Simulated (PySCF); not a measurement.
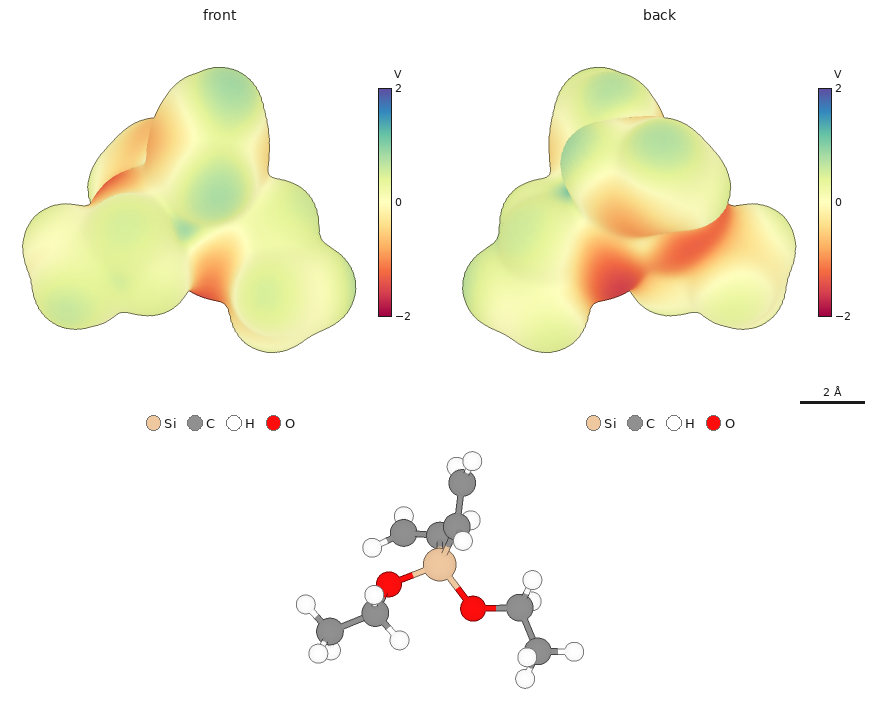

The picture shows: C$_{8}$H$_{16}$O$_{2}$Si. The electrostatic potential painted on the density surface at 0.002 e/bohr³, seen from the front and from behind; the colour scale runs from red (negative) to blue (positive). The bare structure is drawn below in the same view.

Geometry: PBE0-D3(BJ)/def2-SVP.

Method: PySCF, PBE0/pcSseg-1, SCF density, gas phase, non-relativistic.

Input

```
{"job": {"kind": "nmr", "xc": "PBE0", "basis": "pcSseg-1"}, "charge": 0, "multiplicity": 1}
Si     0.306441    -0.214766     0.421440
C      0.261542    -0.589882     2.239927
C     -0.377993    -1.656490     2.733703
H      0.764504     0.089069     2.941734
H     -0.894870    -2.358643     2.070626
H     -0.416610    -1.871213     3.807881
C      2.058417    -0.118365    -0.212485
C      3.125192    -0.461552     0.519655
H      2.231658     0.244381    -1.235432
H      3.021346    -0.831693     1.546532
H      4.149175    -0.398804     0.133181
O     -0.454162     1.215355     0.027029
C      0.005706     2.505443     0.337588
C     -0.676501     3.517232    -0.554136
H     -0.207758     2.736535     1.399033
H      1.104998     2.571804     0.214841
H     -0.356715     4.539942    -0.303051
H     -0.436608     3.325173    -1.610799
H     -1.768527     3.453418    -0.436465
O     -0.577696    -1.406290    -0.311318
C     -0.936641    -1.429892    -1.673065
C     -1.976590    -2.501698    -1.899698
H     -1.329800    -0.443107    -1.978070
H     -0.043727    -1.631422    -2.295731
H     -2.261486    -2.551810    -2.961525
H     -1.587415    -3.485326    -1.595901
H     -2.878462    -2.293019    -1.305063
```

Launched as:

```sh
OMP_NUM_THREADS=2 python probes_run.py task.json out
```

> Describe the electrostatic potential map.

The most negative region (about −1.5 V) lies over O12, the most positive (about +0.9 V) over Si1 and C13. O12 is a likely acceptor of a hydrogen bond.

Time and hardware: the PBE0/pcSseg-1 NMR shielding run behind this (27 atoms in its input) took 38 s (wall time) on 2 threads of AMD EPYC 9R45, with a peak memory of 2.2 GiB. The host was shared, so the time is rough.
